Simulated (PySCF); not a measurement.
## Electronic structure of C5H13ClOSi2 (SMILES C=C(Cl)[SiH2]OC[SiH](C)C) in real space

Input

```
{"job": {"kind": "nmr", "xc": "PBE0", "basis": "pcSseg-1"}, "charge": 0, "multiplicity": 1}
C      2.395353     0.071724    -1.611581
C      2.797772     0.887825    -0.653839
Cl     4.377498     1.596708    -0.747719
Si     1.856718     1.420552     0.892731
O      0.468680     0.624149     0.705623
C     -0.672052     0.595927     1.543455
Si    -1.926574    -0.572207     0.683482
C     -1.116799    -2.284471     0.525732
C     -2.307561     0.146604    -1.034192
H      3.000011    -0.186377    -2.466117
H      1.413933    -0.364180    -1.547624
H      2.591306     1.009042     2.093027
H      1.679629     2.875907     0.903127
H     -0.381677     0.246143     2.537172
H     -1.055269     1.612018     1.664961
H     -3.141790    -0.633814     1.515631
H     -0.146143    -2.210156     0.042644
H     -1.730835    -2.959562    -0.063133
H     -0.961835    -2.745277     1.497153
H     -2.841495     1.090044    -0.964342
H     -1.390718     0.331164    -1.587673
H     -2.918563    -0.532378    -1.621550
```

Run with:

```sh
OMP_NUM_THREADS=1 python probes_run.py task.json out
```

Geometry: GFN2-xTB.

Level of theory: PBE0/pcSseg-1, SCF density, gas phase, non-relativistic in PySCF.

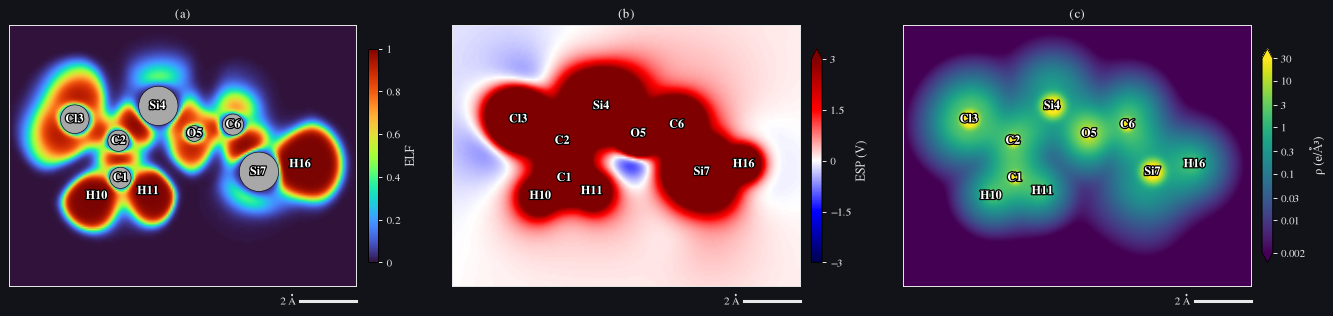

Figure 1. (a) electron localisation function; (b) molecular electrostatic potential; (c) total electron density on the plane of atoms C1, C2 and Si4. Grey discs cover the atomic cores in the ELF map.

Interpret the plot.

Answer. The plane passes through C, Cl, Si, O and H nuclei.
C–C (1.32 Å): ρ at the midpoint is about 2.3 e/Å³; the ELF peaks at about 0.90 between the atoms (a multiple bond).
C–O (1.42 Å): ρ at the midpoint is about 2 e/Å³, with its minimum of 1.7 e/Å³ about 0.5 Å from C; the ELF peaks at about 0.90 between the atoms; a shared but strongly polarised pair.
Si–O (1.61 Å): ρ at the midpoint is about 1.2 e/Å³; the ELF peaks at about 0.85 between the atoms (a short, strongly polar bond).
C–Cl (1.73 Å): the density is about 1.4 e/Å³ at the midpoint; the ELF peaks at about 0.90 between the atoms; localised, covalent bonding.
C–Si (1.89 Å): the density is about 0.95 e/Å³ at the midpoint; the ELF peaks at about 1 between the atoms: localised, covalent bonding.
The ELF also peaks beside O5 and Cl3, away from the bonds: lone-pair regions.
In this plane, outside the dense part of the molecule, the potential is most negative (−1.0 V) near O5.

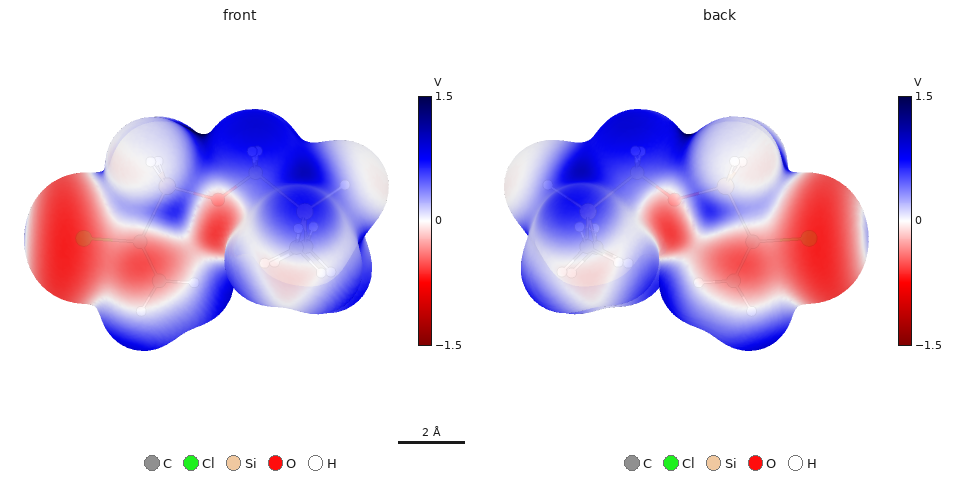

Figure 2. The molecular electrostatic potential painted on the density surface at 0.002 e/bohr³, seen from the front and from behind; the colour scale runs from red (negative) to blue (positive).

Describe the electrostatic potential map.

Answer. The most negative region (about −0.7 V) lies over Cl3, the most positive (about +1.4 V) over Si4. Cl3 shows a σ-hole: about +0.2 V at the tip opposite its bond, against about −0.5 V on its flanks.

How polar is the molecule by this calculation?

Answer. Its dipole moment is 2.25 D.

Time and hardware: the PBE0/pcSseg-1 NMR shielding run behind this (22 atoms in its input) took 2.3 min of wall time on one thread of Intel Xeon at 2.7 GHz, with a peak memory of 1.1 GiB. The host was shared, so the time is rough.
